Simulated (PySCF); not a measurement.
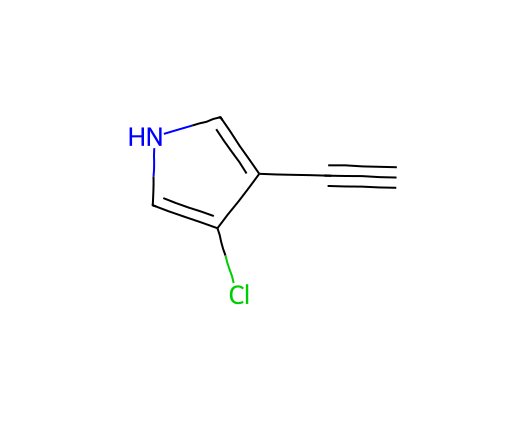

A structural formula.

Transcribe the drawing into SMILES.

C#Cc1c[nH]cc1Cl

Give the formula, hydrogens included.

C6H4ClN.

An optimisation with PBE0-D3(BJ)/def2-SVP gave a structure of which point group?

Cs.

More results for the same structure follow; atom numbers are the same in all pictures, views and colours differ. Computed geometry: PBE0-D3(BJ)/def2-SVP optimisation. No frequency run is at hand to confirm it as a minimum.

**Quadrupole coupling**

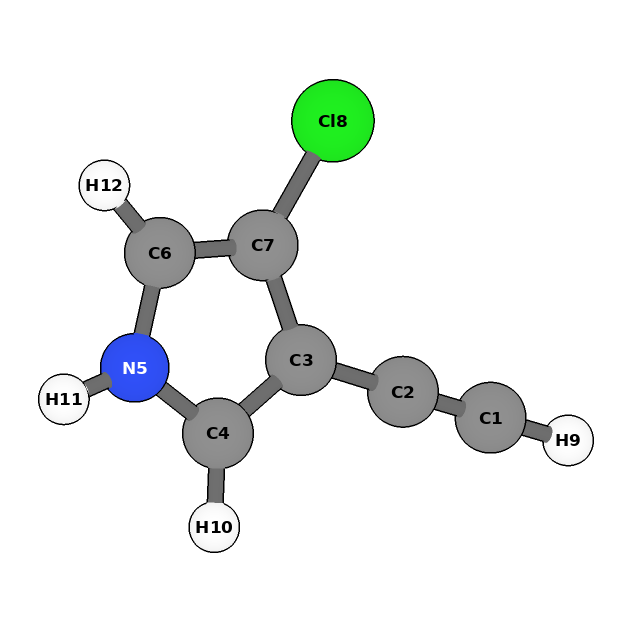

No frequency run is at hand to confirm it as a minimum. Electric field gradients from the ground-state density, PBE0/pcSseg-1 in chloroform (IEF-PCM) (PySCF 2.14.0), non-relativistic apart from any core potentials.

Give the largest field-gradient component, the quadrupole coupling constant and the asymmetry for 14N at N5 (Q = 20.44 mb), 35Cl at Cl8 (Q = −81.7 mb), 2H at H9 (Q = 2.86 mb), 2H at H10 (Q = 2.86 mb).

```csv
atom,V_zz (a.u.),e²qQ/h (MHz),η
N5,−0.561,−2.69,0.09
Cl8,3.997,−76.7,0.04
H9,0.341,0.229,0.02
H10,0.310,0.208,0.11
```

**NMR shielding**

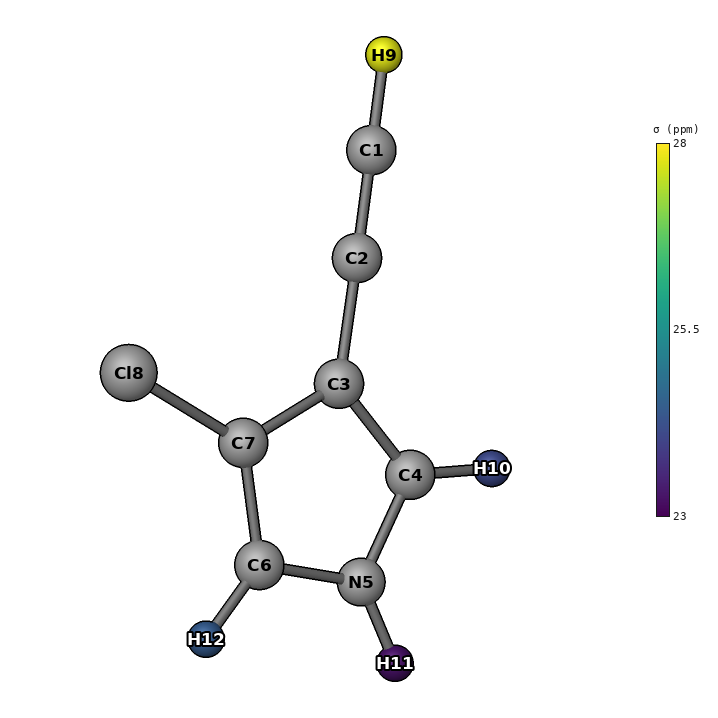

Atoms are coloured by their isotropic NMR shieldings (H only, the others grey). No frequency run is at hand to confirm it as a minimum. Properties computed with GIAO PBE0/pcSseg-1 NMR shielding, non-relativistic, IEF-PCM chloroform (PySCF 2.14.0).

List the isotropic NMR shieldings of the H atoms.

```csv
atom,σ (ppm)
H9,27.76
H10,24.11
H11,23.25
H12,24.43
```

**Excitation**

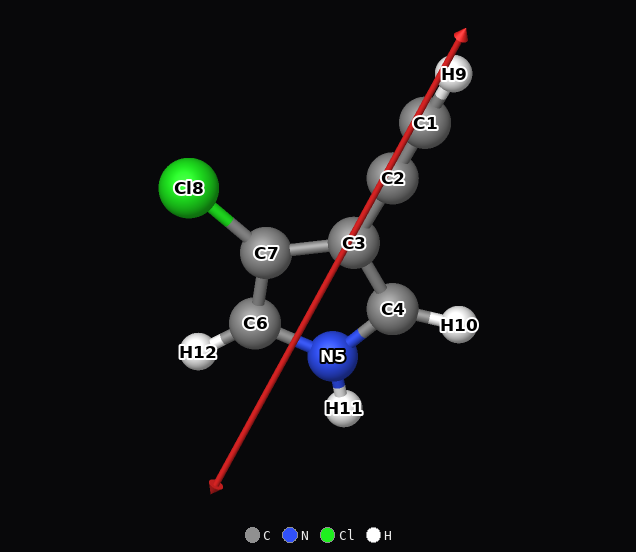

The double arrow shows the direction of the transition dipole to excited singlet state 2 (its length means nothing). No frequency run is at hand to confirm it as a minimum. Method: TDDFT B3LYP/def2-SVPD, vertical, IEF-PCM chloroform (non-equilibrium linear response), core orbitals frozen in the response (PySCF 2.14.0).

How is the transition polarised?

In the molecular plane, nearly parallel to the C1–C2 bond.

Give its energy, strength and character.

5.49 eV (226 nm), oscillator strength 0.23, mainly HOMO−1 → LUMO (weight 0.66); transition dipole 3.30 D.

Wall time of the runs with 12 atoms in the input: PBE0/pcSseg-1 NMR shielding, 66 s; TDDFT B3LYP/def2-SVPD, 67 s; PBE0-D3(BJ)/def2-SVP geometry optimisation, 2.6 min. They ran on one thread (processor not recorded). Each time covers all that its run computed.
